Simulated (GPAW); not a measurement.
**A 8-layer slab of Mo(100): work function by functional and basis**

Aim: the work function of both faces of a 8-layer slab of Mo(100), and its spread over functionals and bases.

Calculated with GPAW 26.7.0; GPAW, PAW setups; slab in vacuum, relaxation, in the first sound run; inputs show where later runs differ.

## 1. The starting structure

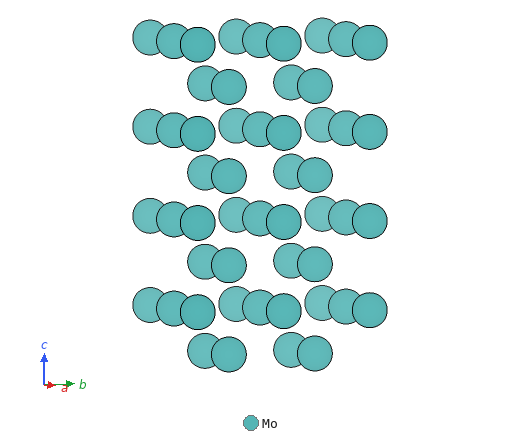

The starting structure, seen from the side, with the c axis up (molybdenum teal). 2×2×1 cells are drawn. Some periodic images of atoms are drawn too.

The cell holds 8 atoms: 8 Mo. Cell: a = 3.150 Å, b = 3.150 Å, c = 25.025 Å, α = 90.0°, β = 90.0°, γ = 90.0°. Vacuum lies along c.

## 2. Relaxation

Forces are removed first; all later runs use this geometry. The lowest 4 atoms are held at bulk positions and keep their forces.

Contents of run.py:

```python
import json
import numpy as np
from ase import Atoms
from ase.constraints import FixAtoms
from ase.optimize import BFGS
from gpaw import GPAW, PW

slab = Atoms(
    ['Mo', 'Mo', 'Mo', 'Mo', 'Mo', 'Mo', 'Mo', 'Mo'],
    positions=[
        [1.57500, 1.57500, 7.00000],
        [0.00000, 0.00000, 8.57500],
        [1.57500, 1.57500, 10.15000],
        [0.00000, 0.00000, 11.72500],
        [1.57500, 1.57500, 13.30000],
        [0.00000, 0.00000, 14.87500],
        [1.57500, 1.57500, 16.45000],
        [0.00000, 0.00000, 18.02500]],
    cell=[[3.15, 0.0, 0.0], [0.0, 3.15, 0.0], [0.0, 0.0, 25.025]],
    pbc=[True, True, False])

slab.calc = GPAW(mode=PW(400), xc='PBE', kpts={'size': (10, 10, 1), 'gamma': True},
                 occupations={'name': 'fermi-dirac', 'width': 0.1}, nbands='160%',
                 convergence={'density': 1e-05}, maxiter=200,
                 poissonsolver={'dipolelayer': 'xy'},
                 symmetry={'tolerance': 1e-3, 'extra_ids': [1, 1, 1, 1, 0, 0, 0, 0]}, txt='slab.txt')
result = {}
slab.set_constraint(FixAtoms([0, 1, 2, 3]))
path = []
opt = BFGS(slab, maxstep=0.2)
opt.attach(lambda: path.append((slab.get_potential_energy(), slab.positions.tolist(), slab.get_forces().tolist())))
result['relaxed'] = bool(opt.run(fmax=0.03, steps=40))
result['path'] = path
energy = slab.get_potential_energy()
fermi = slab.calc.get_fermi_level()
v = slab.calc.get_electrostatic_potential().mean((0, 1)) - fermi
n = slab.calc.get_pseudo_density().mean((0, 1))
L = slab.cell[2, 2]
z = np.arange(len(v)) * L / len(v)
low, high = slab.positions[:, 2].min(), slab.positions[:, 2].max()
below, above = np.interp([low - 4.8, high + 4.8], z, v)
slopes = [np.interp(x, z, np.gradient(v, z)) for x in (low - 4.8, high + 4.8)]
eps = np.array([[slab.calc.get_eigenvalues(k, s) for k in range(len(slab.calc.get_ibz_k_points()))]
                for s in range(slab.calc.get_number_of_spins())]) - fermi
top, bottom = eps[eps < 0].max(), eps[eps > 0].min()
dipole = slab.get_dipole_moment()[2]
print(f'energy {energy:.4f} eV, Fermi level {fermi:.4f} eV, dipole {dipole:.5f} e A')
print(f'potential 4.8 A off the faces, from the Fermi level: lower {below:.4f} eV, upper {above:.4f} eV')
print(f'slope of the potential there: lower {slopes[0]:.5f}, upper {slopes[1]:.5f} eV/A')
print(f'nearest levels on the mesh: {top:.4f} and {bottom:.4f} eV')
print('magnetic moment', round(slab.get_magnetic_moment(), 3))
result.update(energy=energy, fermi=fermi, dipole=dipole, below=below, above=above, slopes=slopes, edges=[top, bottom],
              z=z.tolist(), v=v.tolist(), n=n.tolist(), positions=slab.positions.tolist(),
              forces=slab.get_forces(apply_constraint=False).tolist(), moments=slab.get_magnetic_moments().tolist())
json.dump(result, open('result.json', 'w'))
```

The run is started by

```bash
OMP_NUM_THREADS=1 OPENBLAS_NUM_THREADS=1 python run.py
```

Log:

```text
Step          Energy          fmax
BFGS:    0      -85.739625        1.391378
BFGS:    1      -85.789780        1.166171
BFGS:    2      -85.872990        0.555170
BFGS:    3      -85.881969        0.228257
BFGS:    4      -85.883155        0.182388
BFGS:    5      -85.885090        0.058616
BFGS:    6      -85.885163        0.030330
BFGS:    7      -85.885201        0.025534
energy -85.7546 eV, Fermi level 4.9038 eV, dipole 0.00327 e A
potential 4.8 A off the faces, from the Fermi level: lower 3.9015 eV, upper 3.8487 eV
slope of the potential there: lower -0.00265, upper 0.00249 eV/A
nearest levels on the mesh: -0.0071 and 0.0062 eV
magnetic moment 0.0
```

Elapsed: 18 min, on 1 thread of Intel Xeon 6975P-C (Granite Rapids), shared host; peak memory 0.35 GiB.

Step by step:

```csv
step,energy less that of the first step (eV),largest force (eV/Å)
1,0.0000,1.3914
2,-0.0512,1.1662
3,-0.1386,0.5552
4,-0.1468,0.2283
5,-0.1482,0.1824
6,-0.1507,0.0586
7,-0.1507,0.0303
8,-0.1507,0.0255
```

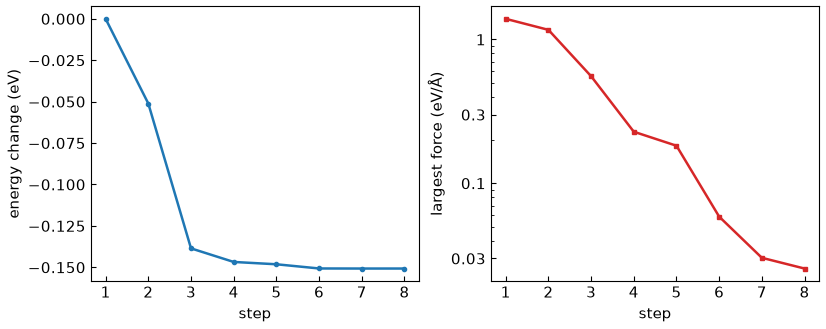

Energy and largest force along the relaxation.

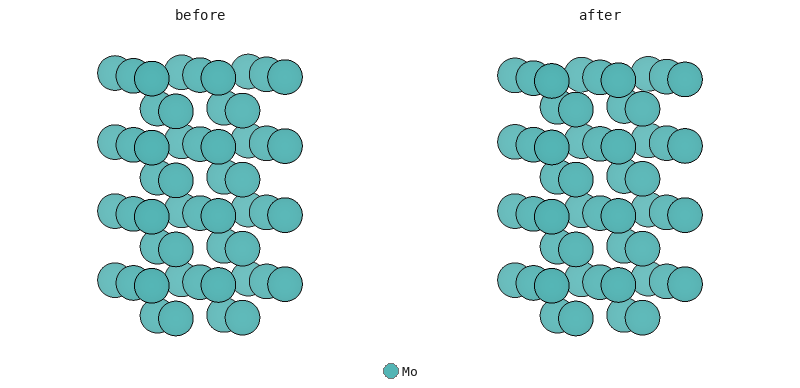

The structure before and after the relaxation, drawn at the same scale.

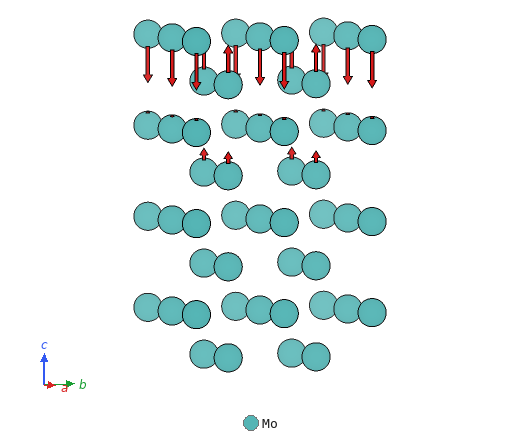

Displacements in the relaxation, exaggerated; the longest in the cell stands for 0.11 Å. 2×2×1 cells are drawn. Some periodic images of atoms are drawn too.

The atoms that moved most (Å):

```csv
atom,dx,dy,dz,length
Mo8,0.000,0.000,-0.107,0.107
Mo7,0.000,0.000,0.082,0.082
Mo5,0.000,0.000,0.037,0.037
Mo6,0.000,0.000,0.008,0.008
```

Final coordinates:

```xyz
8
Lattice="3.1500 0.0000 0.0000 0.0000 3.1500 0.0000 0.0000 0.0000 25.0250" Properties=species:S:1:pos:R:3
Mo    1.5750    1.5750    7.0000
Mo    0.0000    0.0000    8.5750
Mo    1.5750    1.5750   10.1500
Mo    0.0000    0.0000   11.7250
Mo    1.5750    1.5750   13.3370
Mo    0.0000    0.0000   14.8831
Mo    1.5750    1.5750   16.5317
Mo    0.0000    0.0000   17.9179
```

Numbers from this step:

| Property | Result |
| --- | --- |
| dipole along the normal | 0.003270 e·Å |
| levels nearest the Fermi level on the mesh | -0.007110, 0.006168 eV from the Fermi level |
| upper work function | 3.849 eV |
| lower work function | 3.901 eV |

The electrostatic potential energy of an electron (without an applied field's), less the Fermi level, planar mean oscillates, so the rows of the table below give means over windows of 1.56 Å about each position, cut where the curve ends. Its maxima inside the range that stand out by 2 % of the span (Å: eV): 7.8: -7.37, 9.4: -7.90, 10.9: -7.76, 12.5: -7.22, 14.1: -8.23, 15.7: -6.82, 17.2: -10.7. Its minima: 7.0: -19.0, 8.6: -19.6, 10.1: -19.7, 11.7: -19.5, 13.3: -19.6, 14.9: -19.6, 16.6: -19.8, 17.9: -19.3.

Table of electrostatic potential energy of an electron (without an applied field's), less the Fermi level, planar mean by z; means over each step:

```csv
z (Å),"electrostatic potential energy of an electron (without an applied field's), less the Fermi level, planar mean (eV)"
0.78,3.90
2.34,3.90
3.90,3.83
5.46,1.92
7.02,-12.3
8.58,-13.4
10.14,-13.5
11.70,-13.4
13.26,-13.4
14.82,-13.4
16.38,-13.6
17.94,-13.0
19.50,2.10
21.06,3.79
22.62,3.85
24.18,3.85
```

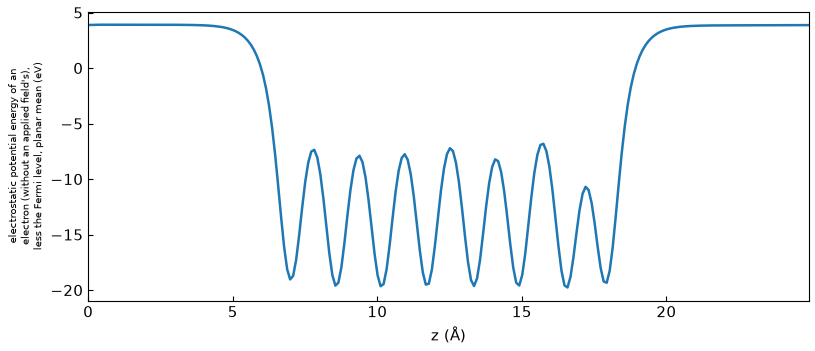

Electrostatic potential energy of an electron (without an applied field's), less the Fermi level, planar mean, plotted against z.

The pseudo valence density, planar mean oscillates, so the rows of the table below give means over windows of 1 Å about each position, cut where the curve ends. Its maxima inside the range that stand out by 2 % of the span (Å: e/Å³): 7.1: 1.39, 8.6: 1.45, 10.2: 1.43, 11.7: 1.45, 13.3: 1.46, 14.8: 1.43, 16.5: 1.45, 17.9: 1.46. Its minima: 7.7: 0.500, 9.4: 0.482, 10.8: 0.500, 12.5: 0.460, 14.2: 0.511, 15.6: 0.442, 17.3: 0.640.

The pseudo valence density, planar mean by z; means over each step:

```csv
z (Å),"pseudo valence density, planar mean (e/Å³)"
2,2.3e-5
3,2.1e-4
4,0.00176
5,0.0150
6,0.183
7,1.05
8,0.769
9,0.875
10,1.05
11,0.697
12,0.985
13,0.940
14,0.740
15,1.06
16,0.769
17,0.941
18,1.05
19,0.148
20,0.0122
21,0.00139
22,1.6e-4
23,1.9e-5
```

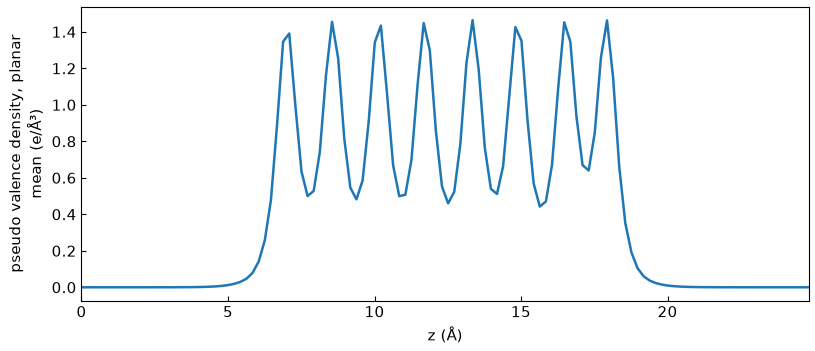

Pseudo valence density, planar mean against z.

The relaxation lowered the energy of the cell by 0.151 eV (energies extrapolated to zero smearing; the optimiser's log prints free energies). The largest force left on a free atom is 0.026 eV/Å.

## 3. Plane waves, PBE

The work function is the vacuum plateau of the electrostatic potential less the Fermi level; a dipole layer lets the two faces have plateaus of their own.

This step: GPAW, PAW setups; slab in vacuum (GPAW 26.7.0).

Edit run.py of step 2 so:

```diff
@@ -3,4 +3,2 @@
 from ase import Atoms
-from ase.constraints import FixAtoms
-from ase.optimize import BFGS
 from gpaw import GPAW, PW
@@ -14,6 +12,6 @@
         [0.00000, 0.00000, 11.72500],
-        [1.57500, 1.57500, 13.30000],
-        [0.00000, 0.00000, 14.87500],
-        [1.57500, 1.57500, 16.45000],
-        [0.00000, 0.00000, 18.02500]],
+        [1.57500, 1.57500, 13.33702],
+        [0.00000, 0.00000, 14.88307],
+        [1.57500, 1.57500, 16.53168],
+        [0.00000, 0.00000, 17.91794]],
     cell=[[3.15, 0.0, 0.0], [0.0, 3.15, 0.0], [0.0, 0.0, 25.025]],
@@ -25,10 +23,4 @@
                  poissonsolver={'dipolelayer': 'xy'},
-                 symmetry={'tolerance': 1e-3, 'extra_ids': [1, 1, 1, 1, 0, 0, 0, 0]}, txt='slab.txt')
+                 symmetry={'tolerance': 1e-3}, txt='slab.txt')
 result = {}
-slab.set_constraint(FixAtoms([0, 1, 2, 3]))
-path = []
-opt = BFGS(slab, maxstep=0.2)
-opt.attach(lambda: path.append((slab.get_potential_energy(), slab.positions.tolist(), slab.get_forces().tolist())))
-result['relaxed'] = bool(opt.run(fmax=0.03, steps=40))
-result['path'] = path
 energy = slab.get_potential_energy()
```

Log:

```text
energy -85.7546 eV, Fermi level 4.9038 eV, dipole 0.00289 e A
potential 4.8 A off the faces, from the Fermi level: lower 3.9015 eV, upper 3.8488 eV
slope of the potential there: lower -0.00250, upper 0.00250 eV/A
nearest levels on the mesh: -0.0071 and 0.0062 eV
magnetic moment 0.0
```

Wall time 4.4 min (1 thread); peak memory 0.35 GiB.

Numbers from this step:

```yaml
dipole_along_the_normal: 0.002888 e·Å
levels_nearest_the_fermi_level_on_the_mesh: -0.007109, 0.006152 eV from the Fermi level
lower_work_function: 3.902 eV
```

The electrostatic potential energy of an electron (without an applied field's), less the Fermi level, planar mean oscillates, so the rows of the table below give means over windows of 1.56 Å about each position, cut where the curve ends. Its maxima inside the range that stand out by 2 % of the span (Å: eV): 7.8: -7.36, 9.4: -7.90, 10.9: -7.76, 12.5: -7.22, 14.1: -8.23, 15.7: -6.82, 17.2: -10.7. Its minima: 7.0: -19.0, 8.6: -19.6, 10.1: -19.7, 11.7: -19.5, 13.3: -19.6, 14.9: -19.6, 16.6: -19.8, 17.9: -19.3.

The electrostatic potential energy of an electron (without an applied field's), less the Fermi level, planar mean by z; means over each step:

(Unchanged from step 2.)

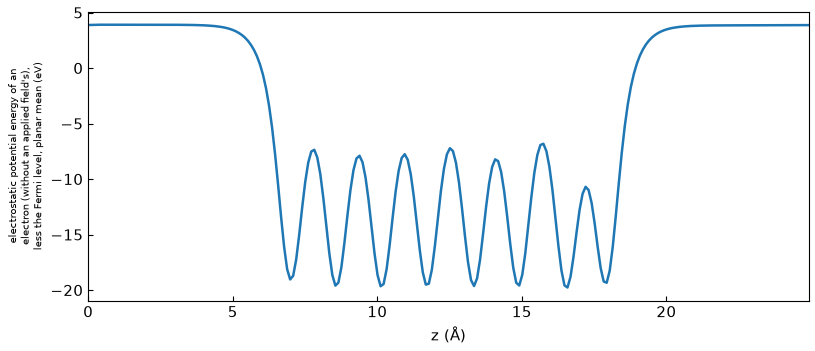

Electrostatic potential energy of an electron (without an applied field's), less the Fermi level, planar mean against z.

The pseudo valence density, planar mean oscillates, so the rows of the table below give means over windows of 2.5 Å about each position, cut where the curve ends. Its maxima inside the range that stand out by 2 % of the span (Å: e/Å³): 7.1: 1.39, 8.6: 1.45, 10.2: 1.43, 11.7: 1.45, 13.3: 1.46, 14.8: 1.43, 16.5: 1.45, 17.9: 1.46. Its minima: 7.7: 0.500, 9.4: 0.482, 10.8: 0.500, 12.5: 0.460, 14.2: 0.511, 15.6: 0.442, 17.3: 0.640.

Table of pseudo valence density, planar mean by z; means over each step:

```csv
z (Å),"pseudo valence density, planar mean (e/Å³)"
0.0,0
2.5,1.6e-4
5.0,0.0392
7.5,0.903
10.0,0.822
12.5,0.969
15.0,0.794
17.5,0.956
20.0,0.0319
22.5,1.2e-4
```

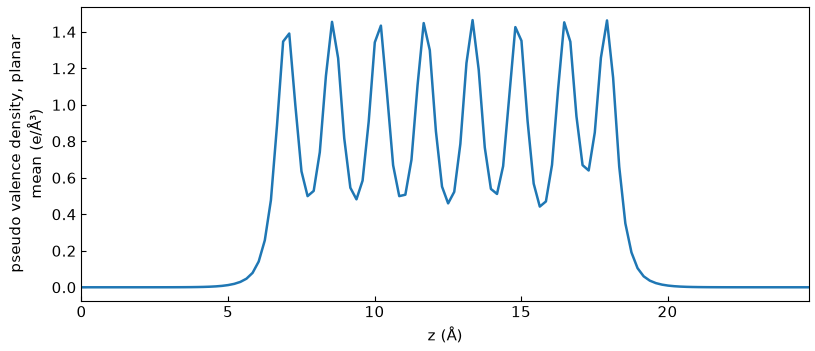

Pseudo valence density, planar mean, plotted against z.

Force by atom:

```csv
atom,x (eV/Å),y (eV/Å),z (eV/Å),size
Mo1,0.00,0.00,1.43,1.43
Mo2,0.00,0.00,-1.48,1.48
Mo3,0.00,0.00,0.21,0.21
Mo4,0.00,0.00,-0.10,0.10
Mo5,0.00,0.00,-0.02,0.02
Mo6,0.00,0.00,0.00,0.00
Mo7,0.00,0.00,-0.01,0.01
Mo8,0.00,0.00,-0.03,0.03
```

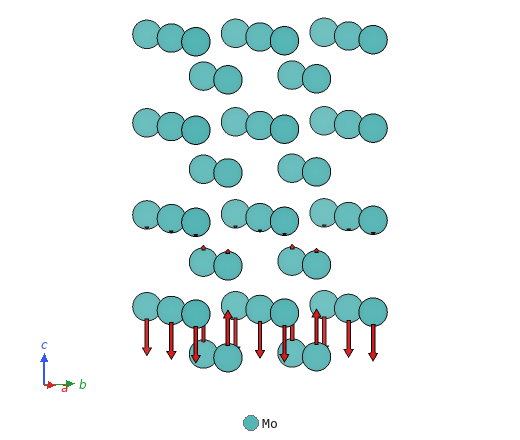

Force as arrows, the longest 1.48 eV/Å. 2×2×1 cells are drawn. Some periodic images of atoms are drawn too.

The potential is flat to 0.003 eV/Å where it is read, so the vacuum is wide enough.

## 4. Self-consistent run: xc = "revPBE"

The same geometry under revPBE, to see how far the functional moves the levels against the vacuum.

Edit run.py of step 3 so:

```diff
@@ -19,3 +19,3 @@
 
-slab.calc = GPAW(mode=PW(400), xc='PBE', kpts={'size': (10, 10, 1), 'gamma': True},
+slab.calc = GPAW(mode=PW(400), xc='revPBE', kpts={'size': (10, 10, 1), 'gamma': True},
                  occupations={'name': 'fermi-dirac', 'width': 0.1}, nbands='160%',
```

Log:

```text
energy -82.3426 eV, Fermi level 5.0009 eV, dipole 0.00312 e A
potential 4.8 A off the faces, from the Fermi level: lower 3.7492 eV, upper 3.6923 eV
slope of the potential there: lower -0.00288, upper 0.00270 eV/A
nearest levels on the mesh: -0.0031 and 0.0038 eV
magnetic moment 0.0
```

Wall time 4.5 min (1 thread); peak memory 0.35 GiB.

This step gave:

```yaml
dipole_along_the_normal: 0.003124 e·Å
levels_nearest_the_fermi_level_on_the_mesh: -0.003139, 0.003831 eV from the Fermi level
upper_work_function: 3.692 eV
lower_work_function: 3.749 eV
```

The electrostatic potential energy of an electron (without an applied field's), less the Fermi level, planar mean oscillates, so the rows of the table below give means over windows of 1.56 Å about each position, cut where the curve ends. Its maxima inside the range that stand out by 2 % of the span (Å: eV): 7.8: -7.42, 9.4: -7.95, 10.9: -7.82, 12.5: -7.28, 14.1: -8.28, 15.7: -6.88, 17.2: -10.7. Its minima: 7.0: -19.1, 8.6: -19.6, 10.1: -19.7, 11.7: -19.6, 13.3: -19.7, 14.9: -19.6, 16.6: -19.8, 17.9: -19.4.

The electrostatic potential energy of an electron (without an applied field's), less the Fermi level, planar mean by z; means over each step:

```csv
z (Å),"electrostatic potential energy of an electron (without an applied field's), less the Fermi level, planar mean (eV)"
0.78,3.75
2.34,3.75
3.90,3.68
5.46,1.81
7.02,-12.4
8.58,-13.4
10.14,-13.6
11.70,-13.4
13.26,-13.4
14.82,-13.5
16.38,-13.6
17.94,-13.0
19.50,1.98
21.06,3.63
22.62,3.69
24.18,3.70
```

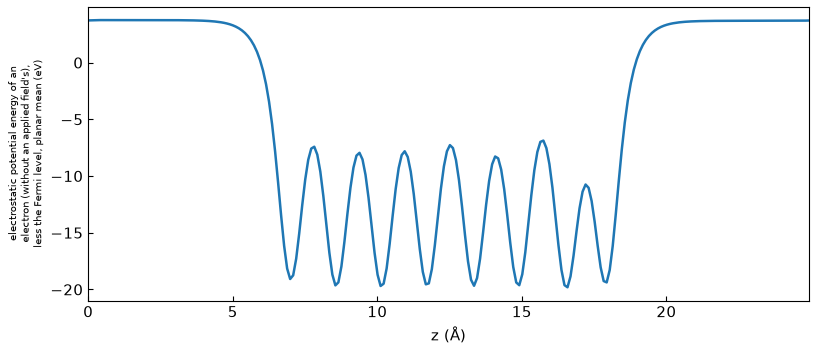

Electrostatic potential energy of an electron (without an applied field's), less the Fermi level, planar mean, plotted against z.

The pseudo valence density, planar mean oscillates, so the rows of the table below give means over windows of 2.5 Å about each position, cut where the curve ends. Its maxima inside the range that stand out by 2 % of the span (Å: e/Å³): 7.1: 1.39, 8.6: 1.46, 10.2: 1.43, 11.7: 1.45, 13.3: 1.46, 14.8: 1.43, 16.5: 1.45, 17.9: 1.46. Its minima: 7.7: 0.499, 9.4: 0.481, 10.8: 0.499, 12.5: 0.459, 14.2: 0.511, 15.6: 0.442, 17.3: 0.640.

Table of pseudo valence density, planar mean by z; means over each step:

```csv
z (Å),"pseudo valence density, planar mean (e/Å³)"
0.0,1.9e-6
2.5,1.5e-4
5.0,0.0390
7.5,0.903
10.0,0.822
12.5,0.969
15.0,0.794
17.5,0.956
20.0,0.0317
22.5,1.2e-4
```

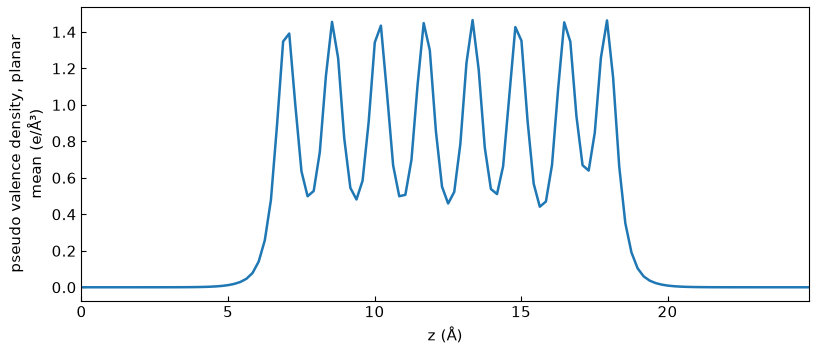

Pseudo valence density, planar mean, plotted against z.

Force by atom:

```csv
atom,x (eV/Å),y (eV/Å),z (eV/Å),size
Mo1,0.00,0.00,1.27,1.27
Mo2,0.00,0.00,-1.49,1.49
Mo3,0.00,0.00,0.21,0.21
Mo4,0.00,0.00,-0.10,0.10
Mo5,0.00,0.00,-0.02,0.02
Mo6,0.00,0.00,0.00,0.00
Mo7,0.00,0.00,-0.02,0.02
Mo8,0.00,0.00,0.15,0.15
```

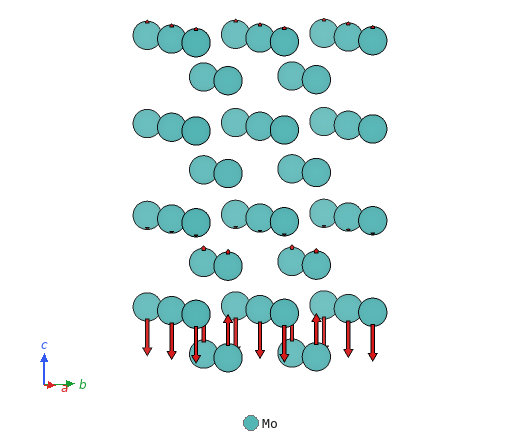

Force as arrows, the longest 1.49 eV/Å. 2×2×1 cells are drawn. Some periodic images of atoms are drawn too.

The upper face's work function is 3.692 eV, against 3.849 eV in the first plane-wave PBE run at this geometry.

[end of part 1 of 2]

[Logs are printed without paths, hosts, clocks, repeated set-up lines and the standing remarks that a program may print on its own settings, such as how far it seeks lower states.]

[Hosts, paths, dates, database ids (printed as entryN), source tags and the programs' standing remarks are cut or masked in the printed files.]
